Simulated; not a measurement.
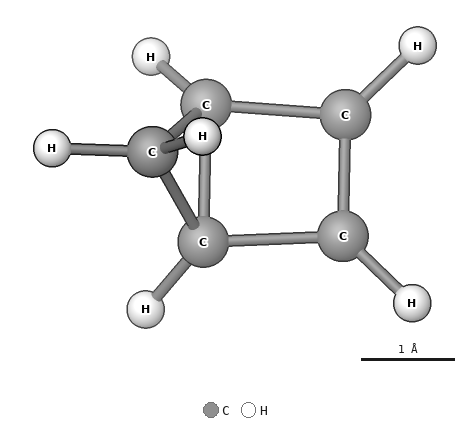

**Figure 1.** The structure (ball-and-stick view, seen at a tilt). Bond lengths as drawn: C–C 1.34 to 1.51 Å and C–H 1.08 to 1.09 Å.

Energy and gradient calculation, with input and output: C$_{5}$H$_{6}$

C$_{5}$H$_{6}$, SMILES C1=CC2CC12, computed with B3LYP/def2-mTZVP, RKS.

The geometry comes from this level: PBE0-D4/def2-TZVP. Figures and captions count atoms from 1; the log counts them from 0 in places.

Input
```yaml
crystal:
  periodic: [false, false, false]
  atoms:
    - {symbol: C, position_ang: [-0.775430, 0.257690, -1.077650]}
    - {symbol: C, position_ang: [-0.823310, -0.948120, -0.502220]}
    - {symbol: C, position_ang: [0.469570, -0.737160, 0.251180]}
    - {symbol: C, position_ang: [0.353180, 0.507710, 1.093220]}
    - {symbol: C, position_ang: [0.523760, 0.626810, -0.399740]}
    - {symbol: H, position_ang: [-1.478230, 0.838770, -1.662710]}
    - {symbol: H, position_ang: [-1.579880, -1.721260, -0.441070]}
    - {symbol: H, position_ang: [1.295670, -1.427440, 0.353340]}
    - {symbol: H, position_ang: [-0.604660, 0.757910, 1.537840]}
    - {symbol: H, position_ang: [1.223850, 0.759660, 1.693780]}
    - {symbol: H, position_ang: [1.395470, 1.085430, -0.845960]}
basis:
  gaussian:
    orbitals: def2-mTZVP
hamiltonian:
  xc: {name: B3LYP}
output: {forces: true, orbitals: {seedname: orbitals}}
```

Run on 1 thread of Arm Neoverse V2, 24 GiB of memory available, shared host.

Command:
```bash
dft run in.yaml --threads 1 --pin off --max-ram 3480MiB --events-out events.jsonl --progress --plain --runs-dir runs
```

What the program printed
```
Functional definition: B3LYP
  name "B3LYP"
  parameter a0 = 0.2
  parameter ax = 0.72
  parameter ac = 0.81
  exchange = (1 - a0 - ax)*slater_x + ax*b88_x + a0*exact_x
  correlation = (1 - ac)*vwn_rpa_c + ac*lyp_c
1093 factors; integrals over basis functions are off by at most 1.1e-3 eV
mean field evaluation 1: about -5270.0106 eV, gradient 6.7e1 eV
mean field evaluation 2: about -5258.1290 eV, gradient 9.7e1 eV
mean field evaluation 4: about -5280.9220 eV, gradient 4.1e0 eV
mean field evaluation 8: about -5281.1401 eV, gradient 1.6e-1 eV
mean field evaluation 16: about -5281.1402 eV, gradient 1.5e-5 eV
mean field -5281.14015924 eV, -194.0783211666 hartree, gradient 1.7e-5 eV, S^2 0.000000; 0 other end points of the search recorded, 0 dependent functions left out
the calculation of the forces begins
reference -5281.14043403 eV, -194.0783312650 hartree; 18, 18 occupied and 95, 95 virtual orbitals, 1093 factors
Total energy: -5281.14043403 eV, -194.0783312650 hartree
Atom 0 at    -0.775430     0.257690    -1.077650 Å, force    -0.191349     0.065129    -0.241316 eV/Å
Atom 1 at    -0.823310    -0.948120    -0.502220 Å, force    -0.202938    -0.216091    -0.107376 eV/Å
Atom 2 at     0.469570    -0.737160     0.251180 Å, force     0.173575    -0.321792     0.117969 eV/Å
Atom 3 at     0.353180     0.507710     1.093220 Å, force     0.011082     0.163009     0.343502 eV/Å
Atom 4 at     0.523760     0.626810    -0.399740 Å, force     0.196802     0.281975    -0.170378 eV/Å
Atom 5 at    -1.478230     0.838770    -1.662710 Å, force     0.004985    -0.006004     0.016121 eV/Å
Atom 6 at    -1.579880    -1.721260    -0.441070 Å, force     0.005872     0.016015     0.005690 eV/Å
Atom 7 at     1.295670    -1.427440     0.353340 Å, force    -0.008227    -0.005810    -0.008674 eV/Å
Atom 8 at    -0.604660     0.757910     1.537840 Å, force     0.053146     0.016903     0.039505 eV/Å
Atom 9 at     1.223850     0.759660     1.693780 Å, force    -0.035470     0.008865     0.015224 eV/Å
Atom 10 at     1.395470     1.085430    -0.845960 Å, force    -0.007479    -0.002200    -0.010266 eV/Å
Dipole moment:     0.058950     0.031216     0.070332 e Å
```

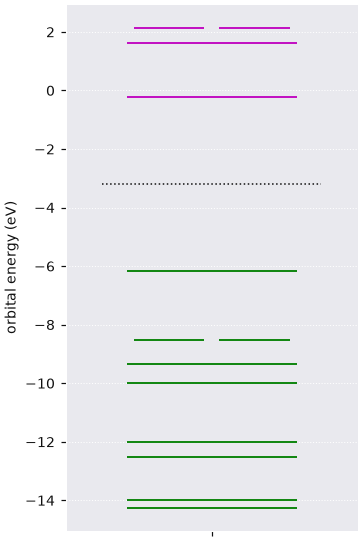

**Figure 2.** Orbital energies near the frontier; the dotted line parts filled from empty levels, and levels within 0.02 eV of each other stand side by side. Highest filled −6.17 eV, lowest empty −0.22 eV, 5.95 eV apart.

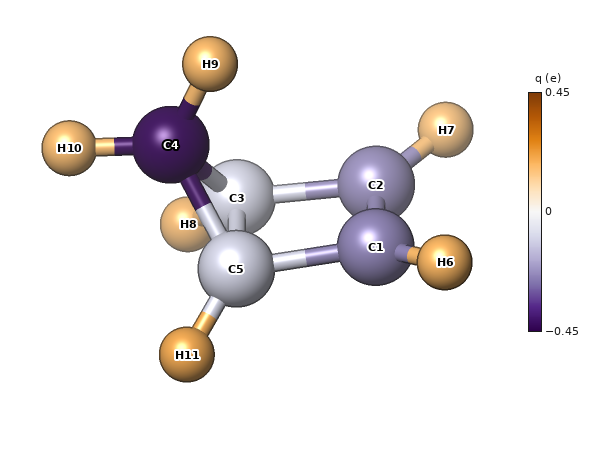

**Figure 3.** Mulliken charges, as the colour of each atom (ball-and-stick view, seen at a tilt; atoms are numbered from 1 in the order of the input; Mulliken charges depend strongly on the basis). By element: C −0.43 to −0.10 and H +0.18 to +0.21 e.

Results in brief

| quantity | value |
| --- | --- |
| outcome | converged |
| total energy | −194.078331 hartree |
| basis functions | 113 |
| largest force | 0.384 eV/Å |
| SCF solution under orbital rotations | stable |
| HOMO | −6.17 eV |
| LUMO | −0.22 eV |
| dipole moment | 0.47 D |
| wall time | 4.2 s |
| peak memory | 0.21 GiB |
